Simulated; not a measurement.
**The blue phosphorene bilayer (AB) under a gate**

Wanted: Fermi level and gate voltage of the blue phosphorene bilayer (AB) as it is charged.

Program: an electronic-structure code. Level of theory: plane-wave DFT, PBE-D3(BJ), built-in PAW. Results are calculated unless marked as measured.

## Step 1: Starting point

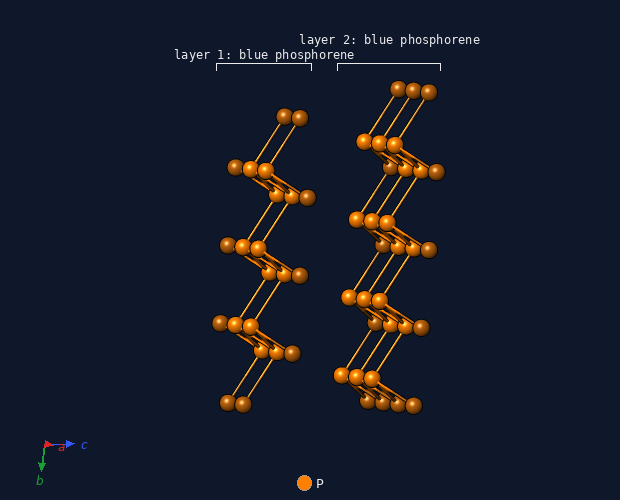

The cell as given, from the side, with the c axis across the page (phosphorus orange). 2×3×1 cells are drawn. Some periodic images of atoms are drawn too.

The cell holds 4 atoms: 4 P. Its edges and angles: a = 3.280 Å, b = 3.280 Å, c = 42.380 Å, α = 90.0°, β = 90.0°, γ = 120.0°. Regions: layer 1: blue phosphorene, 2 atoms (2 P); layer 2: blue phosphorene, 2 atoms (2 P). Vacuum lies along c.

Coordinates:

```cif
data_structure
_symmetry_space_group_name_H-M 'P 1'
_symmetry_Int_Tables_number 1
_cell_length_a 3.2800
_cell_length_b 3.2800
_cell_length_c 42.3800
_cell_angle_alpha 90.000
_cell_angle_beta 90.000
_cell_angle_gamma 120.000
_cell_volume 394.86
loop_
_atom_site_label
_atom_site_type_symbol
_atom_site_fract_x
_atom_site_fract_y
_atom_site_fract_z
_atom_site_occupancy
P1 P 0.66667 0.33333 0.43299 1
P2 P 0.33333 0.66667 0.46225 1
P3 P 0.00000 0.00000 0.53775 1
P4 P 0.66667 0.33333 0.56701 1
```

## Step 2: Relaxing the slab

The starting cell is a guess, so the in-plane lattice and the atoms are relaxed first, with the slab cut off from its images along the normal.

Input file input.yaml:

```yaml
crystal:
  lattice:
    - [3.28, 0.0, 0.0]
    - [-1.64, 2.8405633244, 0.0]
    - [0.0, 0.0, 42.3799999985]
  atoms:
    - { symbol: P, position: [0.6666666667, 0.3333333333, 0.4329872582] }
    - { symbol: P, position: [0.3333333333, 0.6666666667, 0.4622463426] }
    - { symbol: P, position: [0.0, 0.0, 0.5377536574] }
    - { symbol: P, position: [0.6666666667, 0.3333333333, 0.5670127418] }
  periodic: [true, true, false]
kpoints:
  mp_grid: { grid: [12, 12, 1] }
hamiltonian:
  xc: pbe
  dispersion: d3bj
scf:
  occupations: { method: fermi_dirac, width: 0.05 }
  convergence: { dr2_threshold: 1.0e-09 }
relax:
  f_tol: 0.004
  max_steps: 90
  cell: {}
output:
  write_potential: true
  write_density: true
  volumetric_format: npy
```

The run is started by

```bash
dft run input.yaml --threads 4 --pin off --max-ram 16384MiB --backend cpu --events-out ev --progress --plain --runs-dir out
```

Numbers of over 12 decimals in the logs are rounded to 6 here.

Output:

```text
Warning: relax.cell: scf.convergence.dr2_threshold = 1e-9 eV is looser than the 1.62692628179e-10 eV advised for a relaxation that steers and ends on the stress (1e-10 eV for each atom of the cell: 4, times the square of relax.cell.stress_2d_tol = 0.05 N/m over 15.7 Å (the atoms' height at the walk's start and 5 Å past either face), 3.189e-2 GPa, over a crystal's default 0.05). What an SCF threshold leaves in a stress goes as its square root, and in the free energy as the threshold itself, and one threshold admits the most on a small cell: [figures from the program's tests cut] Set scf.convergence.dr2_threshold to 1.62692628179e-10 eV or tighter. [rest of the remark cut]
Engine: dft, aarch64-unknown-linux-gnu
Pseudopotentials: kind: paw
Pseudopotential: P, paw, valence charge 5, recommended cutoff 420 eV (normal), P.paw
Functional definition: PBE
  parameter kappa = 0.804
  parameter beta = 0.066725
  exchange = pbe_x(kappa = kappa, mu = beta*pi^2/3)
  correlation = pbe_c(beta = beta)
Crystal: 4 atoms, lattice volume = 394.856 Å³
Basis set: ecut = 420 eV, 7881 PW (Γ), exchange–correlation on 48×48×576 points (8 copies of the dense FFT grid, shifted against one another)
Bands: 14, of which v1, the nominal top of the filled ones, is band 10 counted from 1 (9 counted from 0)
Symmetry: 12 space group operations
Space group: P-3m1 (ITA 164), of the structure as read, at distance tolerance 7.3e-5 Å
k-points: 19 of 144
Non-local potential: P, projectors of the file, l = 0: 2, l = 1: 2, l = 2: 2
PAW form: soft (Blöchl's): semilocal exchange-correlation on the pseudo side does not see the compensation charge
PAW one-centre angular grid: P, 110 points (default); XC on 64 Gauss nodes
Initial density: superposition of atomic densities (neutral atoms: chi_scale 0, normalization atom), corrected by the library's trained network
Initial wavefunctions: pseudopotential atomic-orbital guess
Functional: x = pbe(κ = 0.804, μ = 0.219515), c = pbe(β = 0.066725)
SCF iter   1: F=—  HF=-3023.640759 eV  |F-HF|=—  |Δ(HF+E_count)|=         —  Δρ=1.07e-3  dr2=2.55e-2  ethr=1.77e-3  ⟨swp⟩=13.3  Hψ=2876  notcnv=0
preconditioner: auto → Resta (q_TF=auto, 1.660 Å⁻¹)  ε∞=1.9  [insulator: Δε(μ)=1.039 eV  Ē_g=8.759 eV  σ=0.050 eV  W_gap=1.00  n_scr=22 (ndim 8)  ℏωp=8.4 eV  f_vac=0.760  D(μ)=0.00/eV (n_scr^D=0)  ε∞_Penn≈1.9  vacuum switching on, ρ_ref=5.6e-3 e/Å³]
SCF iter   2: F=—  HF=-3023.641025 eV  |F-HF|=—  |Δ(HF+E_count)|=   2.66e-4  Δρ=1.15e-3  dr2=2.47e-2  ethr=1.28e-4  ⟨swp⟩=3.6  Hψ=756  notcnv=0
SCF iter   3: F=—  HF=-3023.637999 eV  |F-HF|=—  |Δ(HF+E_count)|=   3.03e-3  Δρ=4.65e-4  dr2=1.59e-3  ethr=1.24e-4  ⟨swp⟩=2.1  Hψ=417  notcnv=0
SCF iter   4: F=—  HF=-3023.638123 eV  |F-HF|=—  |Δ(HF+E_count)|=   1.24e-4  Δρ=1.08e-4  dr2=4.35e-5  ethr=7.94e-6  ⟨swp⟩=3.4  Hψ=555  notcnv=0
SCF iter   5: F=—  HF=-3023.638148 eV  |F-HF|=—  |Δ(HF+E_count)|=   2.47e-5  Δρ=2.60e-5  dr2=3.01e-6  ethr=2.18e-7  ⟨swp⟩=3.1  Hψ=583  notcnv=0
SCF iter   6: F=—  HF=-3023.638152 eV  |F-HF|=—  |Δ(HF+E_count)|=   3.84e-6  Δρ=4.92e-6  dr2=1.17e-7  ethr=1.51e-8  ⟨swp⟩=2.9  Hψ=573  notcnv=0
SCF iter   7: F=—  HF=-3023.638160 eV  |F-HF|=—  |Δ(HF+E_count)|=   8.49e-6  Δρ=1.05e-6  dr2=5.44e-9  ethr=5.86e-10  ⟨swp⟩=2.9  Hψ=533  notcnv=0
SCF iter   8: F=-3023.638160 eV  HF=-3023.638160 eV  |F-HF|=1.11e-10  |Δ(HF+E_count)|=   7.35e-9  Δρ=1.09e-7  dr2=4.08e-11  ethr=5.00e-12  ⟨swp⟩=12.5  Hψ=2395  notcnv=0
SCF 1 converged in 8 iterations: F = -3023.638160 eV  dr2 = 4.08e-11
  greatest PAW one-centre occupation: 0.819 electrons in one spin orbital (limit 2), on the P atom at site 2 (counted from 0), in its partial waves of l = 0
relax step   1: F+E_penalty+E_count = -3023.63816030 eV  Δ(F+E_penalty+E_count) = +0.000e0 eV  max|allowed force component| = 6.090e-2 eV/Å  Δτ_max = 0.0000 Å  P = -1.068 N/m  Ω = 394.856 Å³  fix = [c, alpha, beta]  reactions: c -0.000 N/m  (8 SCF iters, accepted)
Crystal: 4 atoms, lattice volume = 390.716 Å³
Basis set: ecut = 420 eV, 7797 PW (Γ), exchange–correlation on 48×48×576 points (8 copies of the dense FFT grid, shifted against one another)
Initial density: handed on by an earlier stage of this run
Initial wavefunctions: those handed on with the density
iter 1 solved again at ethr=1.03e-4 eV; its pass at ethr=3.10e-3 eV (dr2=2.07e-2 eV) is discarded
SCF iter   1: F=—  HF=-3023.643695 eV  |F-HF|=—  |Δ(HF+E_count)|=         —  Δρ=2.98e-3  dr2=2.05e-2  ethr=1.03e-4  ⟨swp⟩=2.9  Hψ=3180  notcnv=0
preconditioner: auto → Resta (q_TF=auto, 1.662 Å⁻¹)  ε∞=1.9  [insulator: Δε(μ)=1.224 eV  Ē_g=8.788 eV  σ=0.050 eV  W_gap=1.00  n_scr=22 (ndim 8)  ℏωp=8.4 eV  f_vac=0.751  D(μ)=0.00/eV (n_scr^D=0)  ε∞_Penn≈1.9  vacuum switching on, ρ_ref=5.6e-3 e/Å³]
SCF iter   2: F=—  HF=-3023.642850 eV  |F-HF|=—  |Δ(HF+E_count)|=   8.45e-4  Δρ=1.50e-3  dr2=7.77e-3  ethr=1.03e-4  ⟨swp⟩=2.5  Hψ=364  notcnv=0
SCF iter   3: F=—  HF=-3023.643778 eV  |F-HF|=—  |Δ(HF+E_count)|=   9.28e-4  Δρ=8.92e-4  dr2=1.10e-2  ethr=3.89e-5  ⟨swp⟩=2.9  Hψ=467  notcnv=0
SCF iter   4: F=—  HF=-3023.642582 eV  |F-HF|=—  |Δ(HF+E_count)|=   1.20e-3  Δρ=1.09e-4  dr2=4.45e-5  ethr=3.89e-5  ⟨swp⟩=2.2  Hψ=348  notcnv=0
SCF iter   5: F=—  HF=-3023.642614 eV  |F-HF|=—  |Δ(HF+E_count)|=   3.20e-5  Δρ=3.20e-5  dr2=6.73e-6  ethr=2.22e-7  ⟨swp⟩=3.7  Hψ=665  notcnv=0
SCF iter   6: F=—  HF=-3023.642614 eV  |F-HF|=—  |Δ(HF+E_count)|=   1.22e-7  Δρ=5.13e-6  dr2=6.73e-8  ethr=3.37e-8  ⟨swp⟩=2.8  Hψ=501  notcnv=0
SCF iter   7: F=—  HF=-3023.642623 eV  |F-HF|=—  |Δ(HF+E_count)|=   9.06e-6  Δρ=1.40e-6  dr2=9.78e-9  ethr=3.37e-10  ⟨swp⟩=3.5  Hψ=626  notcnv=0
SCF iter   8: F=-3023.642623 eV  HF=-3023.642623 eV  |F-HF|=1.82e-10  |Δ(HF+E_count)|=   5.65e-9  Δρ=2.32e-7  dr2=3.83e-10  ethr=5.00e-12  ⟨swp⟩=9.6  Hψ=2403  notcnv=0
SCF 2 converged in 8 iterations: F = -3023.642623 eV  dr2 = 3.83e-10
relax step   2: F+E_penalty+E_count = -3023.64262297 eV  Δ(F+E_penalty+E_count) = -4.463e-3 eV  max|allowed force component| = 1.049e-1 eV/Å  Δτ_max = 0.0855 Å  P = -0.469 N/m  Ω = 390.716 Å³  energy of the carried Pulay correction = +1.073e-4 eV  fix = [c, alpha, beta]  reactions: c -0.000 N/m  (8 SCF iters, accepted)
Crystal: 4 atoms, lattice volume = 388.334 Å³
Basis set: ecut = 420 eV, 7737 PW (Γ), exchange–correlation on 48×48×576 points (8 copies of the dense FFT grid, shifted against one another)
iter 1 solved again at ethr=6.79e-6 eV; its pass at ethr=3.10e-3 eV (dr2=1.36e-3 eV) is discarded
SCF iter   1: F=—  HF=-3023.642870 eV  |F-HF|=—  |Δ(HF+E_count)|=         —  Δρ=7.39e-4  dr2=1.39e-3  ethr=6.79e-6  ⟨swp⟩=4.2  Hψ=3141  notcnv=0
preconditioner: auto → Resta (q_TF=auto, 1.664 Å⁻¹)  ε∞=1.9  [insulator: Δε(μ)=1.197 eV  Ē_g=8.844 eV  σ=0.050 eV  W_gap=1.00  n_scr=22 (ndim 8)  ℏωp=8.4 eV  f_vac=0.753  D(μ)=0.00/eV (n_scr^D=0)  ε∞_Penn≈1.9  vacuum switching on, ρ_ref=5.7e-3 e/Å³]
SCF iter   2: F=—  HF=-3023.642733 eV  |F-HF|=—  |Δ(HF+E_count)|=   1.37e-4  Δρ=3.66e-4  dr2=4.71e-4  ethr=6.79e-6  ⟨swp⟩=2.1  Hψ=343  notcnv=0
SCF iter   3: F=—  HF=-3023.642764 eV  |F-HF|=—  |Δ(HF+E_count)|=   3.14e-5  Δρ=2.01e-4  dr2=5.62e-4  ethr=2.36e-6  ⟨swp⟩=2.6  Hψ=443  notcnv=0
SCF iter   4: F=—  HF=-3023.642705 eV  |F-HF|=—  |Δ(HF+E_count)|=   5.93e-5  Δρ=2.90e-5  dr2=3.25e-6  ethr=2.36e-6  ⟨swp⟩=2.1  Hψ=355  notcnv=0
SCF iter   5: F=—  HF=-3023.642709 eV  |F-HF|=—  |Δ(HF+E_count)|=   3.92e-6  Δρ=4.36e-6  dr2=1.13e-7  ethr=1.62e-8  ⟨swp⟩=3.6  Hψ=635  notcnv=0
SCF iter   6: F=—  HF=-3023.642718 eV  |F-HF|=—  |Δ(HF+E_count)|=   8.86e-6  Δρ=1.29e-6  dr2=7.31e-9  ethr=5.65e-10  ⟨swp⟩=3.1  Hψ=526  notcnv=0
SCF iter   7: F=-3023.642718 eV  HF=-3023.642718 eV  |F-HF|=5.00e-11  |Δ(HF+E_count)|=   2.62e-9  Δρ=2.80e-7  dr2=3.39e-10  ethr=5.00e-12  ⟨swp⟩=12.3  Hψ=2325  notcnv=0
SCF 3 converged in 7 iterations: F = -3023.642718 eV  dr2 = 3.39e-10
relax step   3: F+E_penalty+E_count = -3023.64271793 eV  Δ(F+E_penalty+E_count) = -9.496e-5 eV  max|allowed force component| = 1.222e-1 eV/Å  Δτ_max = 0.0234 Å  P = +0.385 N/m  Ω = 388.334 Å³  energy of the carried Pulay correction = +1.696e-4 eV  fix = [c, alpha, beta]  reactions: c +0.000 N/m  (7 SCF iters, accepted)
[...]
relax step   4: F+E_penalty+E_count = -3023.64374127 eV  Δ(F+E_penalty+E_count) = -1.023e-3 eV  max|allowed force component| = 1.010e-2 eV/Å  Δτ_max = 0.0036 Å  P = +0.029 N/m  Ω = 389.176 Å³  energy of the carried Pulay correction = +1.476e-4 eV  fix = [c, alpha, beta]  reactions: c +0.000 N/m  (7 SCF iters, accepted)
[...]
relax step   5: F+E_penalty+E_count = -3023.64374129 eV  Δ(F+E_penalty+E_count) = -1.559e-8 eV  max|allowed force component| = 3.844e-3 eV/Å  Δτ_max = 0.0078 Å  P = -0.035 N/m  Ω = 389.447 Å³  energy of the carried Pulay correction = +1.405e-4 eV  fix = [c, alpha, beta]  reactions: c -0.000 N/m  (7 SCF iters, accepted)
Initial wavefunctions: pseudopotential atomic-orbital guess (no wavefunctions were taken with the density)
iter 1 solved again at ethr=6.08e-7 eV; its pass at ethr=3.10e-3 eV (dr2=1.22e-4 eV) is discarded
SCF iter   1: F=—  HF=-3023.643606 eV  |F-HF|=—  |Δ(HF+E_count)|=         —  Δρ=4.49e-6  dr2=8.07e-9  ethr=6.08e-7  ⟨swp⟩=5.4  Hψ=4145  notcnv=0
eigensolver tolerance schedule: the retry pair's looser diagonalisation over-reported the residual by 15071.49 of it (diagonalisation noise at an unbounded share of the residual, at the tolerance the schedule requests for it); recorded, not acted on — ethr = c·dr2/N_el stays at c = 1.0e-1
preconditioner: auto → Resta (q_TF=auto, 1.663 Å⁻¹)  ε∞=1.9  [insulator: Δε(μ)=1.213 eV  Ē_g=8.813 eV  σ=0.050 eV  W_gap=1.00  n_scr=22 (ndim 8)  ℏωp=8.4 eV  f_vac=0.752  D(μ)=0.00/eV (n_scr^D=0)  ε∞_Penn≈1.9  vacuum switching on, ρ_ref=5.6e-3 e/Å³]
SCF iter   2: F=—  HF=-3023.643619 eV  |F-HF|=—  |Δ(HF+E_count)|=   1.27e-5  Δρ=2.30e-6  dr2=2.15e-9  ethr=4.04e-11  ⟨swp⟩=5.8  Hψ=1062  notcnv=0
SCF iter   3: F=-3023.643619 eV  HF=-3023.643619 eV  |F-HF|=1.50e-9  |Δ(HF+E_count)|=   1.90e-8  Δρ=6.29e-7  dr2=2.06e-10  ethr=5.00e-12  ⟨swp⟩=14.6  Hψ=2487  notcnv=0
SCF 6 converged in 3 iterations: F = -3023.643619 eV  dr2 = 2.06e-10
relax step   6: F+E_penalty+E_count = -3023.64361859 eV  Δ(F+E_penalty+E_count) = +1.227e-4 eV  max|allowed force component| = 3.880e-3 eV/Å  Δτ_max = 0.0000 Å  P = -0.039 N/m  Ω = 389.447 Å³  fix = [c, alpha, beta]  reactions: c -0.000 N/m  stress off target by 3.87e-2 N/m on what of the cell is left free  SCF on the basis re-selected at this cell (its energy is not comparable with the rows above)  (3 SCF iters)
basis re-selected at this cell: Δ(F+E_penalty+E_count) = +1.227e-4 eV, ΔP = -0.004 N/m vs the last step (what re-selecting the basis moved, of the pressure what is left beyond the Pulay correction that the steps carried, after the strain that the cell walked since its last selection, with what the two solves' SCF thresholds leave and, on support functions, any second-order correction that the steps lacked; it is no m [...]
SCF converged after 3 iterations
Free energy (F): -3023.643619 eV
Harris-Foulkes:  -3023.643619 eV  (|F-HF|=1.50e-9)
Internal energy: -3023.643617 eV  (E = F + TS)
E sigma→0 (E₀):  -3023.643618 eV
Entropy (-TS):   -0.000001 eV (-0.000 meV/atom)
Fermi energy:    -5.007797 eV
--- Per-component energies (eV) ---
  E_band       = -228.474071
  E_kinetic    = 278.818708
  E_local      = -31001.903626  (includes V_loc(G=0)·N_el)
  E_nonlocal   = 136.133532
  E_hartree    = 15314.743517
  E_xc         = -244.339780
  E_vxc        = -240.830489  (∫ρ·V_xc dr)
  E_paw        = -2277.387903  (= ΣΔE_a)
  E_vpaw       = -30.179915  (= ΣTr[D̂ρ^β])
  E_aug_tail   = 0.000013  (compensation charges beyond the density's cutoff)
  E_ewald      = 14771.351952
  E_disp       = -1.060030  (pairwise vdW)
  E_smearing   = -0.000001  (= −TS)
  E_closure    = -0.000000  (closes the sum)
  Σ components = -3023.643619   (vs F -3023.643619, Δ=0.00e0)
--- Forces (eV/Å), atoms counted from 1 ---
  atom   1  P      0.00000000    -0.00000000    -0.00229272
  atom   2  P      0.00000000     0.00000000     0.00387994
  atom   3  P     -0.00000000    -0.00000000    -0.00387994
  atom   4  P      0.00000000     0.00000000     0.00229272
  max |Σ_I F_I| component: 7.40e-17 eV/Å
--- 2D stress c σ (N/m, compression-positive) ---
       -0.038730      -0.000000      -0.000000
       -0.000000      -0.038730      -0.000000
       -0.000000      -0.000000      -0.000000
  P = ½ c Tr σ = -0.0387 N/m
--- Band table (eV; the first three rows and the last of 19) ---
  k-point 0: bands = [... 6 lower, -6.2534, -6.2497, -6.2497, -5.7805, -2.2656, -2.2656, -2.2590, -2.1759]
  k-point 1: bands = [... 6 lower, -7.1046, -6.5185, -6.4956, -5.7285, -2.5707, -2.4774, -1.9444, -1.8429]
  k-point 2: bands = [... 6 lower, -7.0738, -7.0389, -6.9993, -5.6485, -3.2251, -3.1729, -1.3162, -1.1775]
  k-point 18: bands = [... 6 lower, -8.0334, -8.0040, -8.0040, -7.8418, -4.0566, -4.0566, -1.3446, -0.6602]
  the weakly bound empty levels are not read free of the cell's end (no_gap_told)
--- Relaxed structure (5 steps of the walk, 5 accepted, 1 SCFs on fresh bases) ---
  F+E_penalty+E_count = -3023.64361859 eV   max|allowed force component| = 3.880e-3 eV/Å   (the final SCF, on the basis selected at the relaxed cell)
  cell:  # Å, volume = 389.4473 Å³
    - [3.257456, 0.0, 0]
    - [-1.628728, 2.821040, 0]
    - [0, 0, 42.3799999985]
  atoms:
    - { symbol: P, position: [0.666667, 0.333333, 0.431277] }
    - { symbol: P, position: [0.333333, 0.666667, 0.460602] }
    - { symbol: P, position: [5.03718655806596e-18, 1.3877787809430038e-17, 0.539398] }
    - { symbol: P, position: [0.666667, 0.333333, 0.568723] }
```

Wall time 12 s (4 threads of Arm Neoverse V1, shared host); peak memory 0.66 GiB.

Relaxation path:

| step | energy less that of the first step (eV) | largest force component (eV/Å) | volume (Å³) |
| --- | --- | --- | --- |
| 1 | 0.0000 | 0.0609 | 394.86 |
| 2 | -0.0045 | 0.1049 | 390.72 |
| 3 | -0.0046 | 0.1222 | 388.33 |
| 4 | -0.0056 | 0.0101 | 389.18 |
| 5 | -0.0056 | 0.0038 | 389.45 |
| 6* | -0.0055 | 0.0039 | 389.45 |

Relaxation steps marked * repeat the geometry before them on a plane-wave basis chosen anew for their cell, so energy and pressure can jump there.

Forces are held to the 12 operations that the run works with; a distortion that breaks them can't arise in this run.

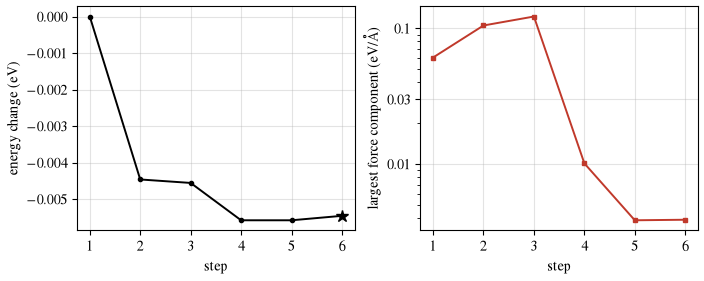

Energy and largest force along the relaxation. Stars mark steps on a basis chosen anew.

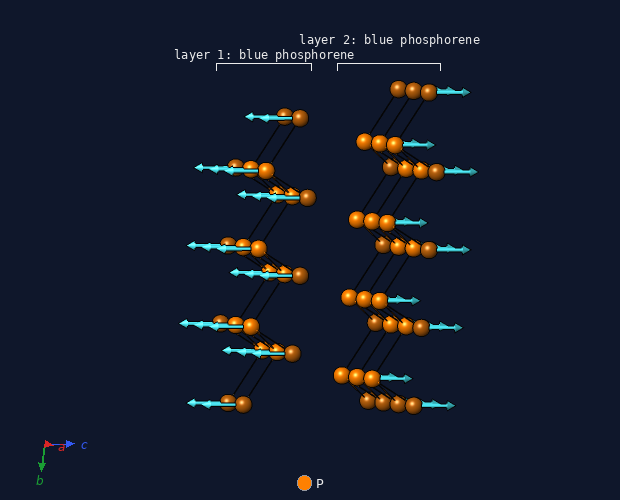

Displacements in the relaxation, exaggerated, measured against the changing cell; the longest in the cell stands for 0.07 Å. 2×3×1 cells are drawn. Some periodic images of atoms are drawn too.

| cell as run | before | after | change |
| --- | --- | --- | --- |
| a (Å) | 3.280 | 3.257 | -0.7 % |
| b (Å) | 3.280 | 3.257 | -0.7 % |

The atoms that moved most (Å, along periodic axes as changes of fractional coordinates times the final cell, across vacuum about the mean position):

| atom | dx | dy | dz | length |
| --- | --- | --- | --- | --- |
| P4 | 0.000 | 0.000 | 0.072 | 0.072 |
| P1 | 0.000 | 0.000 | -0.072 | 0.072 |
| P2 | 0.000 | 0.000 | -0.070 | 0.070 |
| P3 | 0.000 | 0.000 | 0.070 | 0.070 |

The relaxed structure:

```xyz
4
Lattice="3.2575 0.0000 0.0000 -1.6287 2.8210 0.0000 0.0000 0.0000 42.3800" Properties=species:S:1:pos:R:3
P     1.6287    0.9403   18.2775
P     0.0000    1.8807   19.5203
P     0.0000    0.0000   22.8597
P     1.6287    0.9403   24.1025
```

The lattice constant a goes from 3.280 to 3.257 Å.

(Part 1 of 4 ends here.)

[Logs are printed without paths, hosts, clocks, repeated set-up lines and the standing remarks that a program may print on its own settings, such as how far it seeks lower states.]

[Hosts, paths, dates, database ids (printed as entryN), source tags and the programs' standing remarks are cut or masked in the printed files.]

[Maps of the electrostatic potential energy from the program leave out the sawtooth potential of an applied field or a dipole correction, so their vacuum need not be flat; planar profiles and work functions include it.]
